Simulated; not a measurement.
# Dielectric response of BN (10-10) films, part 4 of 5

Wanted: ε of wurtzite BN (10-10) by finite fields on slabs, and the band edges against the vacuum where run.

Plane-wave DFT, PBEsol, built-in PAW (set soft_1); PAW set soft_1 (the session's first sound run).

So far, gap on the k-mesh (eV): step 2 (relaxing the film, 12 atoms, units 3) 3.58; step 11 (single point on the relaxed film, 16 atoms, units 4) 3.71; step 12 (atoms held, 16 atoms, units 4, field 0.1 V/Å) 3.64; step 13 (single point, 16 atoms, units 4, field -0.1 V/Å) 3.64; step 15 (relaxation, 24 atoms, units 6) 3.79.

## Step 17: Single point on the relaxed film, 24 atoms, units 6

The next thickness, treated alike, so that differences show the interior and the faces cancel.

File input.yaml:

```yaml
crystal:
  lattice:
    - [2.55, 0.0, 0.0]
    - [0.0, 4.22, 0.0]
    - [0.0, 0.0, 29.7779454915]
  atoms:
    - { symbol: B, position: [0.0, 0.0295736143, 0.3108607929] }
    - { symbol: "N", position: [0.0, 0.3568622608, 0.3053361187] }
    - { symbol: B, position: [0.5, 0.4932458963, 0.3244395187] }
    - { symbol: "N", position: [0.5, 0.8677394305, 0.3247847869] }
    - { symbol: B, position: [0.5, 0.0049117353, 0.3777062179] }
    - { symbol: "N", position: [0.5, 0.3744668089, 0.3774359481] }
    - { symbol: B, position: [0.0, 0.4982048193, 0.4013204491] }
    - { symbol: "N", position: [0.0, 0.8743356448, 0.4010700478] }
    - { symbol: B, position: [0.0, 0.0011053632, 0.4508104691] }
    - { symbol: "N", position: [0.0, 0.3747940721, 0.4510422318] }
    - { symbol: B, position: [0.5, 0.5000013528, 0.4754335507] }
    - { symbol: "N", position: [0.5, 0.8747589854, 0.4751563265] }
    - { symbol: B, position: [0.5, 1.3525e-06, 0.5245664493] }
    - { symbol: "N", position: [0.5, 0.3747589848, 0.5248436742] }
    - { symbol: B, position: [0.0, 0.501105362, 0.5491895313] }
    - { symbol: "N", position: [0.0, 0.874794072, 0.5489577679] }
    - { symbol: B, position: [0.0, -0.0017951795, 0.5986795511] }
    - { symbol: "N", position: [0.0, 0.3743356466, 0.5989299518] }
    - { symbol: B, position: [0.5, 0.5049117373, 0.6222937825] }
    - { symbol: "N", position: [0.5, 0.8744668116, 0.6225640515] }
    - { symbol: B, position: [0.5, -0.0067540958, 0.6755604819] }
    - { symbol: "N", position: [0.5, 0.3677394375, 0.6752152124] }
    - { symbol: B, position: [0.0, 0.5295736202, 0.6891392072] }
    - { symbol: "N", position: [0.0, 0.8568622671, 0.6946638808] }
kpoints:
  mp_grid: { grid: [10, 6, 1] }
hamiltonian:
  xc: pbesol
  pseudopotentials: { kind: paw, paw: { folder: soft_1 }, xc_functional: pbe }
scf:
  occupations: { method: fixed }
  convergence: { dr2_threshold: 1.0e-09 }
efield:
  axis: 3
  dipole_correction: true
  ramp_position: 0.97
  ramp_width: 0.06
output:
  eigenvalues: true
  dos: { projected: true, e_range: [-7, 7] }
  write_potential: true
  write_density: true
  volumetric_format: npy
checkpoint:
  write: end6.run
  compress: false
  write_wavefunctions: false
```

On the command line:

```sh
dft run input.yaml --threads 4 --pin off --max-ram 8192MiB --backend cpu --events-out ev --progress --plain --runs-dir out
```

Numbers of over 12 decimals in the logs are rounded to 6 here.

Log:

```text
[...]
Crystal: 24 atoms, lattice volume = 320.440 Å³
Basis set: ecut = 420 eV, 6265 PW (Γ)
Bands: 72, of which v1, the nominal top of the filled ones, is band 48 counted from 1 (47 counted from 0)
Symmetry: 2 space group operations
k-points: 24 of 60 (time reversal used)
[...]
k-point 0: bands = [... 44 lower, 0.8960, 1.1091, 1.2244, 1.2542, 6.6799, 6.7043, 7.5666, 7.6526, ... 20 higher]
  k-point 1: bands = [... 44 lower, 0.6766, 1.0212, 1.0588, 1.0718, 6.5840, 6.6074, 7.5995, 7.6704, ... 20 higher]
  k-point 2: bands = [... 44 lower, 0.1612, 0.5728, 1.0535, 1.0864, 6.3026, 6.3188, 7.6999, 7.7399, ... 20 higher]
  k-point 23: bands = [... 44 lower, -1.7430, -1.7430, 0.4444, 0.4444, 5.0431, 5.0431, 8.0957, 8.0957, ... 20 higher]
[key lines of the parts left out:]
SCF converged after 11 iterations
Free energy (F): -6402.627529 eV
Fermi energy:    1.254157 eV
Dipole field:    D = -0.000000 V/Å  (p = -0.000001 e·Å, saw-weighted, corrected)
Work function:   Φ+ = 6.5000 eV   Φ− = 6.5000 eV
```

The job ended after 31 s (4 threads of Arm Neoverse V1, shared host; peak memory 1.1 GiB).

Running mean over 2.208 Å of the planar mean; the ramp of the sawtooth is left out. Table of electron's electrostatic potential energy less the highest filled level by z:

```tsv
z (Å)	electron's electrostatic potential energy less the highest filled level (eV)
4	6.50
5	6.50
6	6.49
7	6.32
8	2.59
9	-6.25
10	-8.56
11	-7.92
12	-8.24
13	-8.21
14	-8.20
15	-8.25
16	-8.18
17	-8.25
18	-8.18
19	-8.06
20	-8.23
21	-4.89
22	4.25
23	6.41
24	6.50
25	6.50
26	6.50
```

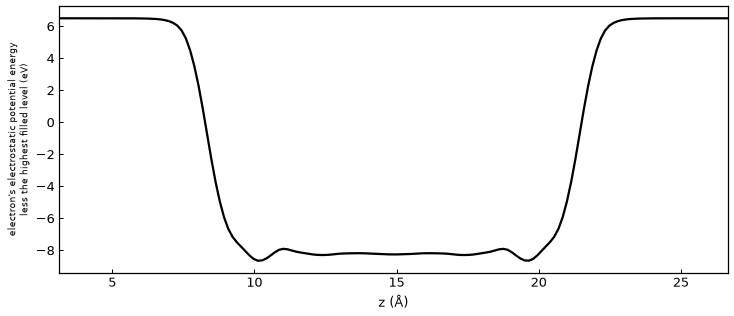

Electron's electrostatic potential energy less the highest filled level, plotted against z.

The gap is 3.79 eV, with the valence edge 6.50 eV and the conduction edge 2.71 eV under the upper vacuum level.

## Step 18: Single point, 24 atoms, units 6, field 0.1 V/Å

Changes to input.yaml since step 17:

```diff
@@ -37,3 +37,3 @@
   occupations: { method: fixed }
-  convergence: { dr2_threshold: 1.0e-09 }
+  convergence: { dr2_threshold: 1.0e-10 }
 efield:
@@ -41,7 +41,6 @@
   dipole_correction: true
-  ramp_position: 0.97
-  ramp_width: 0.06
+  ramp_position: 0.9435
+  ramp_width: 0.113
+  amplitude: 0.1
 output:
-  eigenvalues: true
-  dos: { projected: true, e_range: [-7, 7] }
   write_potential: true
@@ -49,5 +48 @@
   volumetric_format: npy
-checkpoint:
-  write: end6.run
-  compress: false
-  write_wavefunctions: false
```

Log:

```text
[...]
Crystal: 24 atoms, lattice volume = 320.440 Å³
Basis set: ecut = 420 eV, 6265 PW (Γ)
Bands: 72, of which v1, the nominal top of the filled ones, is band 48 counted from 1 (47 counted from 0)
Symmetry: 2 space group operations
k-points: 24 of 60 (time reversal used)
[...]
k-point 0: bands = [... 44 lower, 0.8945, 1.0651, 1.2634, 1.2746, 6.4828, 6.8799, 7.3439, 7.6638, ... 20 higher]
  k-point 1: bands = [... 44 lower, 0.6755, 0.9523, 1.0673, 1.1447, 6.4207, 6.7590, 7.4159, 7.7324, ... 20 higher]
  k-point 2: bands = [... 44 lower, 0.1603, 0.5809, 0.9736, 1.1674, 6.1644, 6.4537, 7.6467, 7.7711, ... 20 higher]
  k-point 23: bands = [... 44 lower, -1.8177, -1.6668, 0.3251, 0.5632, 4.9260, 5.1594, 8.0729, 8.1105, ... 20 higher]
[key lines of the parts left out:]
SCF converged after 13 iterations
Free energy (F): -6402.630820 eV
Fermi energy:    1.293988 eV
Dipole field:    D = 0.037164 V/Å  (p = 0.065812 e·Å, saw-weighted, corrected)
```

Wall time 32 s (4 threads); peak memory 1.1 GiB; 2.1 min of CPU time.

The dipole is 0.0658 e·Å, and the gap on the mesh 3.632 eV.

## Step 19: Single point, 24 atoms, units 6, field -0.1 V/Å

Changes to input.yaml since step 18:

```diff
@@ -43,3 +43,3 @@
   ramp_width: 0.113
-  amplitude: 0.1
+  amplitude: -0.1
 output:
```

Log:

```text
[...]
Crystal: 24 atoms, lattice volume = 320.440 Å³
Basis set: ecut = 420 eV, 6265 PW (Γ)
Bands: 72, of which v1, the nominal top of the filled ones, is band 48 counted from 1 (47 counted from 0)
Symmetry: 2 space group operations
k-points: 24 of 60 (time reversal used)
[...]
k-point 0: bands = [... 44 lower, 0.8945, 1.0651, 1.2634, 1.2746, 6.4828, 6.8799, 7.3436, 7.6637, ... 20 higher]
  k-point 1: bands = [... 44 lower, 0.6755, 0.9523, 1.0673, 1.1447, 6.4207, 6.7590, 7.4157, 7.7323, ... 20 higher]
  k-point 2: bands = [... 44 lower, 0.1603, 0.5809, 0.9736, 1.1674, 6.1644, 6.4537, 7.6467, 7.7711, ... 20 higher]
  k-point 23: bands = [... 44 lower, -1.8177, -1.6668, 0.3251, 0.5632, 4.9260, 5.1594, 8.0729, 8.1105, ... 20 higher]
[key lines of the parts left out:]
SCF converged after 13 iterations
Free energy (F): -6402.630820 eV
Fermi energy:    1.293988 eV
Dipole field:    D = -0.037164 V/Å  (p = -0.065812 e·Å, saw-weighted, corrected)
```

Run time: 32 s. Hardware: 4 threads; peak memory 1.1 GiB; 2.1 min of CPU time.

The dipole is -0.0658 e·Å, and the gap on the mesh 3.632 eV.

## Step 20: Response with the atoms held, 24 atoms, units 6

This step: plane-wave DFT, PBEsol, built-in PAW (set soft_1); response to a field along the normal, atoms held; PAW set soft_1.

Local field over the applied field, running mean. From the potentials at -0.1 and 0.1 V/Å; running mean over 2.208 Å, taken twice. Table of local field over applied field by z:

```tsv
z (Å)	local field over applied field
6	0.972
8	0.598
10	0.200
12	0.205
14	0.215
16	0.215
18	0.202
20	0.214
22	0.664
24	0.982
```

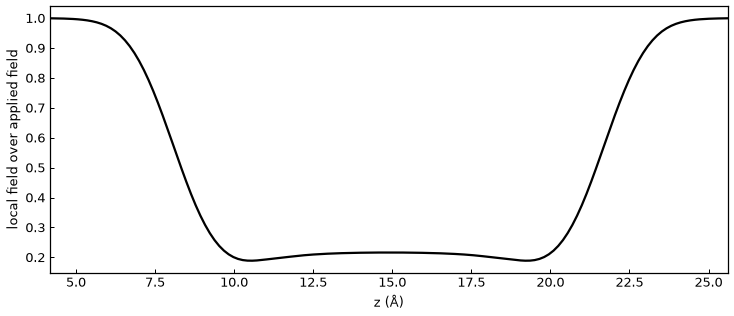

Local field over applied field, plotted against z.

The induced dipole is that of a conductor 11.07 Å thick.

## Step 21: Relaxing in the field, 24 atoms, units 6, field 0.05 V/Å

This step: plane-wave DFT, PBEsol, built-in PAW (set soft_1); PAW set soft_1.

The same pair of relaxations in the field for this thickness.

Changes to input.yaml since step 19:

```diff
@@ -41,5 +41,8 @@
   dipole_correction: true
-  ramp_position: 0.9435
-  ramp_width: 0.113
-  amplitude: -0.1
+  ramp_position: 0.97
+  ramp_width: 0.06
+  amplitude: 0.05
+relax:
+  f_tol: 0.0006
+  max_steps: 70
 output:
```

Log:

```text
[...]
Crystal: 24 atoms, lattice volume = 320.440 Å³
Basis set: ecut = 420 eV, 6265 PW (Γ), exchange–correlation on 36×60×400 points (8 copies of the dense FFT grid, shifted against one another)
Bands: 72, of which v1, the nominal top of the filled ones, is band 48 counted from 1 (47 counted from 0)
Symmetry: 2 space group operations
k-points: 24 of 60 (time reversal used)
[...]
- { symbol: N, position: [0.0, 0.874818, 0.548947] }
    - { symbol: B, position: [0.0, -0.0017409, 0.598686] }
    - { symbol: N, position: [0.0, 0.374393, 0.598922] }
    - { symbol: B, position: [0.5, 0.504967, 0.622308] }
    - { symbol: N, position: [0.5, 0.874530, 0.622552] }
    - { symbol: B, position: [0.5, -0.0065979, 0.675574] }
    - { symbol: N, position: [0.5, 0.367893, 0.675205] }
    - { symbol: B, position: [0.0, 0.529719, 0.689152] }
    - { symbol: N, position: [0.0, 0.856995, 0.694649] }
[key lines of the parts left out:]
SCF converged after 5 iterations
Free energy (F): -6402.628403 eV
Fermi energy:    1.254888 eV
Dipole field:    D = 0.020258 V/Å  (p = 0.035873 e·Å, saw-weighted, corrected)
```

The job ended after 64 s (4 threads; peak memory 0.95 GiB; 4.2 min of CPU time).

No atom moved by 0.005 Å in the relaxation.

The relaxation took 4 steps and lowered the energy by 7.4e-5 eV; the largest force on the free atoms ends at 3.6e-4 eV/Å.

The dipole is 0.0359 e·Å, and the gap on the mesh 3.751 eV.

## Step 22: Relaxing in the field, 24 atoms, units 6, field -0.05 V/Å

The opposite sign, again from the field-free geometry; the difference of the two cancels what relaxes without a field.

Changes to input.yaml since step 21:

```diff
@@ -43,3 +43,3 @@
   ramp_width: 0.06
-  amplitude: 0.05
+  amplitude: -0.05
 relax:
```

Log:

```text
[...]
Crystal: 24 atoms, lattice volume = 320.440 Å³
Basis set: ecut = 420 eV, 6265 PW (Γ), exchange–correlation on 36×60×400 points (8 copies of the dense FFT grid, shifted against one another)
Bands: 72, of which v1, the nominal top of the filled ones, is band 48 counted from 1 (47 counted from 0)
Symmetry: 2 space group operations
k-points: 24 of 60 (time reversal used)
[...]
- { symbol: B, position: [0.0, -0.00185338, 0.598673] }
    - { symbol: N, position: [0.0, 0.374277, 0.598938] }
    - { symbol: B, position: [0.5, 0.504852, 0.622279] }
    - { symbol: N, position: [0.5, 0.874398, 0.622577] }
    - { symbol: B, position: [0.5, -0.00690094, 0.675547] }
    - { symbol: N, position: [0.5, 0.367593, 0.675225] }
    - { symbol: B, position: [0.0, 0.529428, 0.689127] }
    - { symbol: N, position: [0.0, 0.856737, 0.694678] }
[key lines of the parts left out:]
SCF converged after 5 iterations
Free energy (F): -6402.628403 eV
Fermi energy:    1.254888 eV
Dipole field:    D = -0.020258 V/Å  (p = -0.035874 e·Å, saw-weighted, corrected)
```

Run time: 63 s. Hardware: 4 threads; peak memory 0.93 GiB.

No atom moved by 0.005 Å in the relaxation.

The relaxation took 4 steps and lowered the energy by 7.4e-5 eV; the largest force on the free atoms ends at 3.6e-4 eV/Å.

The dipole is -0.0359 e·Å, and the gap on the mesh 3.751 eV.

## Step 23: Response with the atoms relaxed, 24 atoms, units 6

This step: plane-wave DFT, PBEsol, built-in PAW (set soft_1); response to a field along the normal, atoms relaxed; PAW set soft_1.

This step gave:

```yaml
equivalent_conductor_thickness_p_eps_0ae: 12.06 Å
inner_field_over_outer_field: 0.1473
local_eps_in_the_middle: 6.791
```

Local field over the applied field, running mean. From the potentials at -0.05 and 0.05 V/Å; running mean over 2.208 Å, taken twice. The local field over applied field by z:

```tsv
z (Å)	local field over applied field
6	0.972
8	0.576
10	0.108
12	0.134
14	0.147
16	0.147
18	0.128
20	0.124
22	0.649
24	0.982
```

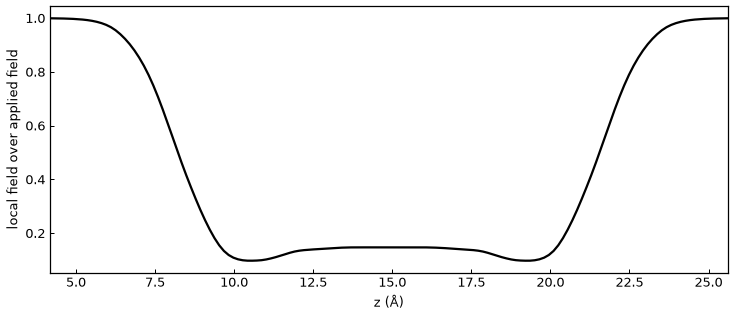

Local field over applied field, plotted against z.

The induced dipole is that of a conductor 12.06 Å thick.

## Step 24: Electronic ε from the series

This step: plane-wave DFT, PBEsol, built-in PAW (set soft_1); permittivity from the thickness series, atoms held; PAW set soft_1.

Each added layer adds t(1 − 1/ε) to the dipole term, so the slope against thickness gives ε without a choice of where the film ends.

Numbers from this step:

```yaml
slope: 0.7765
intercept_of_the_fit: 2.062 Å
eps_of_the_interior: 4.474
```

The equivalent conductor thickness by distance between the outer atoms:

```tsv
distance between the outer atoms (Å)	equivalent conductor thickness (Å)
5.00	5.95
7.20	7.64
11.59	11.1
```

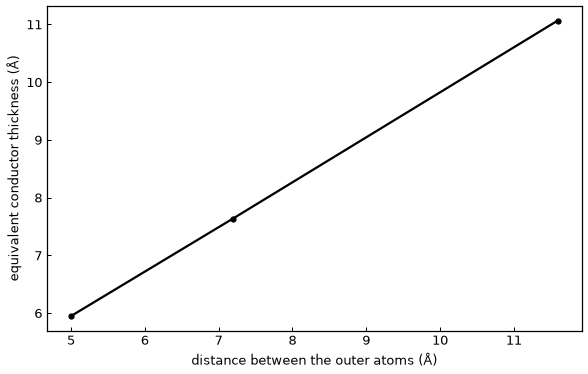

Equivalent conductor thickness, plotted against distance between the outer atoms.

By hand, from the thinnest and the thickest film: slope = (11.067 − 5.950) / (11.593 − 5.000) = 0.776, so ε = 1/(1 − 0.776) = 4.47.

## Step 25: Static ε from the series

This step: plane-wave DFT, PBEsol, built-in PAW (set soft_1); permittivity from the thickness series, atoms relaxed; PAW set soft_1.

The same fit for the relaxed films. The nearer its slope lies to 1, the more ε hangs on small errors.

This step gave:

- slope: 0.8369
- intercept of the fit: 2.362 Å
- ε of the interior: 6.130

Equivalent conductor thickness against distance between the outer atoms:

```tsv
distance between the outer atoms (Å)	equivalent conductor thickness (Å)
5.00	6.55
11.59	12.1
```

By hand, from the thinnest and the thickest film: slope = (12.065 − 6.547) / (11.593 − 5.000) = 0.837, so ε = 1/(1 − 0.837) = 6.13. One nm of such a film has the capacitance of 3.9/6.13 = 0.64 nm of SiO₂ (its equivalent oxide thickness).

(Part 4 of 5 ends here.)

[Logs are printed without paths, hosts, clocks, repeated set-up lines and the standing remarks that a program may print on its own settings, such as how far it seeks lower states.]

[Hosts, paths, dates, database ids (printed as entryN), source tags and the programs' standing remarks are cut or masked in the printed files.]

[Maps of the electrostatic potential energy from the program leave out the sawtooth potential of an applied field or a dipole correction, so their vacuum need not be flat; planar profiles and work functions include it.]
